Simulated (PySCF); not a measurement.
C₄H₁₁BO₂: NMR shielding calculation

System: C₄H₁₁BO₂ (isobutaneboronic acid), SMILES CC(C)CB(O)O.
Method: GIAO PBE0/pcSseg-1 NMR shielding, non-relativistic, gas phase (PySCF 2.14.0).

The geometry comes from this level: PBE0-D3(BJ)/ma-def2-SVP. Figures and captions count atoms from 1; the log counts them from 0 in places.

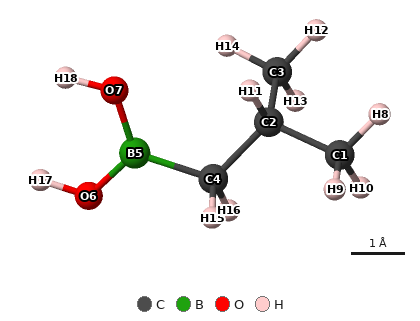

Figure 1. The input geometry (ball-and-stick view, seen at a tilt; atoms are numbered from 1 in the order of the input). Bond lengths as drawn: B–C 1.57 Å, B–O 1.37 Å, C–C 1.52 to 1.53 Å, C–H 1.10 to 1.11 Å and H–O 0.96 Å.

The input
```
{"job": {"kind": "nmr", "xc": "PBE0", "basis": "pcSseg-1", "pop": false}, "charge": 0, "multiplicity": 1}
C     -1.018497     1.879282    -0.685137
C     -0.323703     0.769241     0.096254
C     -1.305188     0.060803     1.025043
C      0.365990    -0.225289    -0.839932
B      1.321276    -1.282238    -0.173129
O      1.593212    -2.432019    -0.866489
O      1.879884    -1.004218     1.047315
H     -1.497475     2.609415    -0.013140
H     -0.308147     2.427146    -1.324550
H     -1.803595     1.465712    -1.341131
H      0.456278     1.232352     0.727129
H     -1.788397     0.769747     1.715869
H     -2.103581    -0.435853     0.447017
H     -0.802223    -0.705353     1.634794
H      0.994182     0.324379    -1.568641
H     -0.380205    -0.753613    -1.460298
H      2.222794    -3.033581    -0.459268
H      2.479248    -1.667828     1.399229
```

The first line tells a small driver script what to run in PySCF; the rest is the geometry in Å.

Command:
```bash
OMP_NUM_THREADS=1 python <driver script> task.json out
```

Log
```
coarse grid: 14424 points
cycle   1  E = -333.8187720899  dE =  6.646e-01  |g| = 9.137e-01  |ddm| = 3.482e+00
cycle   2  E = -333.7111158639  dE =  1.077e-01  |g| = 1.209e+00  |ddm| = 1.480e+00
cycle   3  E = -333.9805515128  dE = -2.694e-01  |g| = 7.157e-02  |ddm| = 8.598e-01
cycle   4  E = -333.9814174238  dE = -8.659e-04  |g| = 3.075e-02  |ddm| = 6.866e-02
cycle   5  E = -333.9816338115  dE = -2.164e-04  |g| = 5.696e-03  |ddm| = 2.709e-02
cycle   6  E = -333.9816403546  dE = -6.543e-06  |g| = 1.828e-03  |ddm| = 5.870e-03
final grid: 137552 points
cycle   7  E = -334.0407435664  dE = -4.669e-05  |g| = 1.042e-02  |ddm| = 2.985e-02
cycle   8  E = -334.0407265693  dE =  1.700e-05  |g| = 1.373e-02  |ddm| = 1.903e-02
cycle   9  E = -334.0407691491  dE = -4.258e-05  |g| = 7.773e-04  |ddm| = 1.059e-02
cycle  10  E = -334.0407692550  dE = -1.059e-07  |g| = 2.494e-04  |ddm| = 6.455e-04
cycle  11  E = -334.0407692663  dE = -1.135e-08  |g| = 7.136e-05  |ddm| = 2.178e-04
cycle  12  E = -334.0407692672  dE = -8.898e-10  |g| = 2.748e-05  |ddm| = 6.648e-05
```

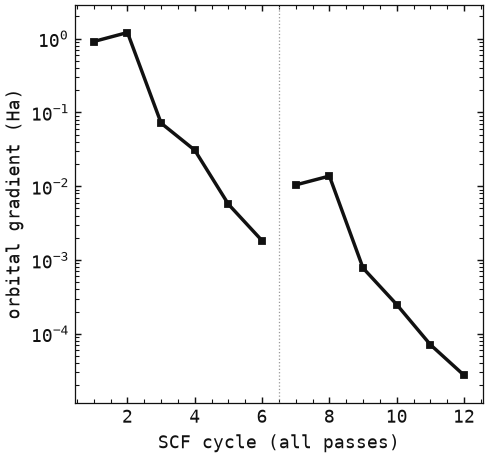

Figure 2. Convergence of the self-consistent field: orbital gradient against the SCF cycle. The dotted line marks the change from a coarse to the final integration grid. The first 6 cycles use a coarse grid, the final grid takes over at cycle 7, and the field converges after 12 cycles in all.

```
converged SCF energy = -334.0407692672

GIAO shielding tensors (ppm)
atom      isotropic    diamagn.    paramagn.     s11        s22        s33       span
  0 C      156.492     246.231     -89.739    137.072    147.467    184.939     47.867
  1 C      158.430     244.980     -86.550    154.487    158.899    161.904      7.417
  2 C      159.278     248.463     -89.185    144.157    148.582    185.094     40.937
  3 C      158.918     252.722     -93.804    143.558    147.508    185.689     42.131
  4 B       69.810     195.162    -125.352     48.146     69.953     91.329     43.183
  5 O      210.243     383.260    -173.017    121.367    245.581    263.782    142.415
  6 O      212.486     388.100    -175.614    124.267    251.642    261.550    137.283
  7 H       30.218      29.199       1.019     25.896     27.687     37.072     11.176
  8 H       30.258      29.585       0.672     26.063     27.957     36.753     10.690
  9 H       30.572      29.863       0.710     27.491     28.575     35.650      8.159
 10 H       29.511      32.602      -3.091     25.534     28.772     34.228      8.694
 11 H       30.339      30.316       0.023     26.229     27.618     37.169     10.940
 12 H       30.847      31.094      -0.247     27.978     28.589     35.973      7.995
 13 H       29.997      31.166      -1.169     24.889     29.900     35.203     10.314
 14 H       30.483      31.753      -1.270     25.772     29.797     35.879     10.107
 15 H       30.766      32.681      -1.915     26.919     30.542     34.837      7.918
 16 H       28.398      29.507      -1.109     22.983     23.436     38.776     15.793
 17 H       28.459      30.713      -2.254     23.106     23.438     38.834     15.728
```

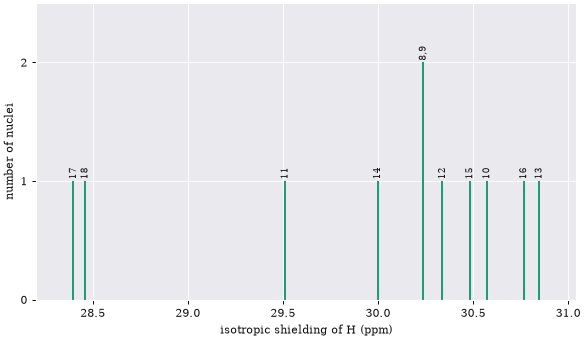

Figure 3. Isotropic shieldings of the hydrogen nuclei in this fixed geometry, labelled by atom number; shielding grows to the right, so chemical shift grows to the left. The least shielded is H17 (28.4 ppm), the most shielded H13 (30.8 ppm).

Key numbers

| quantity | value |
| --- | --- |
| outcome | converged |
| total energy | −334.040769 hartree |
| HOMO | −8.57 eV |
| LUMO | 0.62 eV |
| dipole moment | 2.67 D |
| isotropic shielding, C | 156.5 to 159.3 ppm |
| isotropic shielding, B | 69.8 ppm |
| isotropic shielding, O | 210.2 to 212.5 ppm |
| isotropic shielding, H | 28.4 to 30.8 ppm |
| hardware | 1 CPU thread, shared host |
| wall time | 31 s |
| peak memory | 0.98 GiB |

Hardware used: one thread of AMD EPYC 7R43. The machine was shared with other jobs.
